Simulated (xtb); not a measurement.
# GFN2-xTB run of C2H7B2P (SMILES BPBC=C)

Wanted: a geometry optimisation of C2H7B2P. 

The calculation is run with xtb 6.7.1.

7 further runs of the same task are left out: 7 set aside as unsound or not needed.

### Step 1. The molecule

C2H7B2P has 12 atoms, charge 0, and is taken as a singlet. SMILES: `BPBC=C`. The shape is that of a GFN2-xTB optimisation. This is one conformer, not always the lowest. The run starts from this shape.

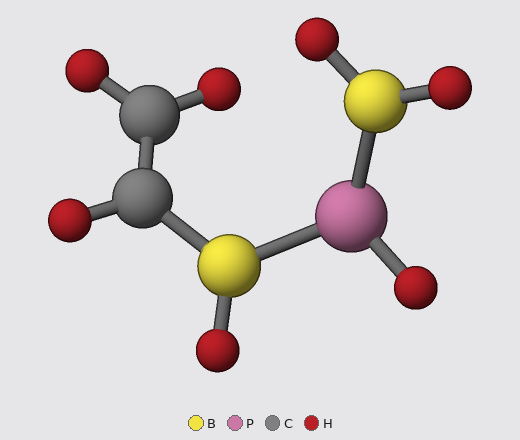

The structure, seen from a chosen angle (boron yellow, phosphorus pink, carbon grey, hydrogen red).

### Step 2. A structure relaxation at GFN2-xTB

struc.xyz

```xyz
12

B      0.44311     1.75948     1.20483
P     -1.01048     0.76359     0.82816
B     -1.14687    -0.29225    -0.65154
C      0.07962    -1.08018    -1.17004
C      1.07115    -1.53498    -0.40436
H      1.49205     1.38472     0.84537
H      0.34097     2.73761     1.83647
H     -2.18378     1.45067     1.05428
H     -2.18777    -0.39554    -1.18251
H      0.12564    -1.32119    -2.22857
H      1.89702    -2.11099    -0.79382
H      1.07933    -1.36095     0.66175
```

Command:

```sh
$ xtb struc.xyz -c 0 --gfn 2 --opt vtight --parallel 1 | tee run.log
```

The log of the run:

```text
* xtb version 6.7.1
[...]
          :  # basis functions                  33          :
[...]
          :  # electrons                        26          :
[...]
          :  Hamiltonian                  GFN2-xTB          :
[...]
          :  net charge                          0          :
          :  unpaired electrons                  0          :
[...]
   *** convergence criteria satisfied after 14 iterations ***
[...]
   *** GEOMETRY OPTIMIZATION CONVERGED AFTER 6 ITERATIONS ***
[...]
   *** convergence criteria satisfied after 3 iterations ***
[...]
         ::                     SUMMARY                     ::
         :::::::::::::::::::::::::::::::::::::::::::::::::::::
         :: total energy             -12.776272955437 Eh    ::
         :: gradient norm              0.000084517237 Eh/a0 ::
         :: HOMO-LUMO gap              2.423691990425 eV    ::
         ::.................................................::
         :: SCC energy               -12.967829017137 Eh    ::
         :: -> isotropic ES            0.041495677031 Eh    ::
         :: -> anisotropic ES          0.005177526743 Eh    ::
         :: -> anisotropic XC          0.007082428713 Eh    ::
         :: -> dispersion             -0.007390370154 Eh    ::
         :: repulsion energy           0.191556061700 Eh    ::
         :: add. restraining           0.000000000000 Eh    ::
         :: total charge               0.000000000000 e     ::
         :::::::::::::::::::::::::::::::::::::::::::::::::::::
[...]
        13        2.0000           -0.3618404              -9.8462 (HOMO)
        14                         -0.2727713              -7.4225 (LUMO)
[...]
     #   Z          covCN         q      C6AA      α(0)
     1   5 B        2.836     0.211    18.091     7.103
     2  15 P        2.914    -0.118   165.632    23.124
     3   5 B        2.800     0.217    18.040     7.098
     4   6 C        2.829    -0.105    30.647     9.071
     5   6 C        2.835    -0.072    29.779     8.943
     6   1 H        0.939    -0.093     5.332     3.610
     7   1 H        0.939    -0.093     5.331     3.610
     8   1 H        0.977     0.044     2.393     2.417
     9   1 H        0.938    -0.091     5.268     3.588
    10   1 H        0.925     0.029     2.608     2.525
    11   1 H        0.926     0.034     2.532     2.488
    12   1 H        0.926     0.039     2.462     2.454
[...]
molecular dipole:
                 x           y           z       tot (Debye)
 q only:       -0.147      -0.011       0.013
   full:       -0.057      -0.001      -0.073       0.236
molecular quadrupole (traceless):
[...]
          | TOTAL ENERGY              -12.776272955437 Eh   |
          | GRADIENT NORM               0.000084517237 Eh/α |
          | HOMO-LUMO GAP               2.423691990425 eV   |
           -------------------------------------------------
[...]
```

Standard error:

```text
normal termination of xtb
```

It took 0.12 s on 1 thread of Intel Xeon at 2.70GHz, shared host.

The path in brief:

| step | energy from the first frame kept (eV) |
| --- | --- |
| 0 | 0.0000 |
| 1 | 0.0000 |
| 2 | 0.0000 |
| 3 | 0.0000 |
| 4 | 0.0000 |
| 5 | 0.0000 |

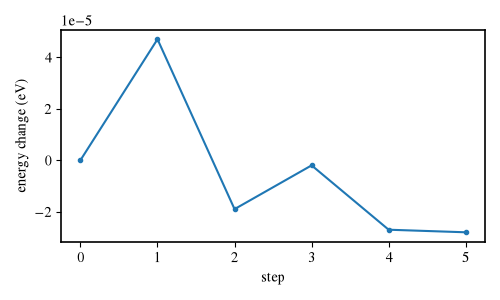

Energy along the run.

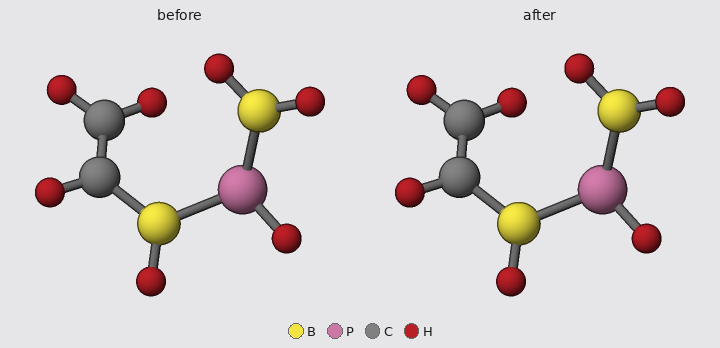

Before and after, at one scale.

After the run. Bond lengths: B1–P2 1.801 Å, P2–B3 1.823 Å, B3–C4 1.548 Å, C4–C5 1.332 Å, B1–H6 1.170 Å, B1–H7 1.169 Å, P2–H8 1.378 Å, B3–H9 1.173 Å, C4–H10 1.087 Å, C5–H11 1.080 Å, C5–H12 1.080 Å. Some angles: B1–P2–B3 123.5°, P2–B3–C4 120.5°, B3–C4–C5 124.8°, B1–P2–H8 112.1°, B3–P2–H8 110.9°, P2–B1–H6 118.8°, P2–B1–H7 120.3°, P2–B3–H9 119.0°, C4–B3–H9 120.5°, B3–C4–H10 118.2°.

### Step 3. Results

At GFN2-xTB:

| quantity | value |
| --- | --- |
| total energy at the end | -12.77627 Eh |
| dipole moment | 0.24 D |
| HOMO energy | -9.85 eV |
| LUMO energy | -7.42 eV |
| HOMO–LUMO gap | 2.42 eV |
| dispersion energy | -19.40 kJ/mol |
| mean polarisability (D4 model) | 76.0 bohr³ |

What this shows: At the final geometry: Bond lengths: B1–P2 1.801 Å, P2–B3 1.823 Å, B3–C4 1.548 Å, C4–C5 1.332 Å, B1–H6 1.170 Å, B1–H7 1.169 Å, P2–H8 1.378 Å, B3–H9 1.173 Å, C4–H10 1.087 Å, C5–H11 1.080 Å, C5–H12 1.080 Å. Some angles: B1–P2–B3 123.5°, P2–B3–C4 120.5°, B3–C4–C5 124.8°, B1–P2–H8 112.1°, B3–P2–H8 110.9°, P2–B1–H6 118.8°, P2–B1–H7 120.3°, P2–B3–H9 119.0°, C4–B3–H9 120.5°, B3–C4–H10 118.2°. The optimisation took 6 steps and changed the energy by -0.000 eV.
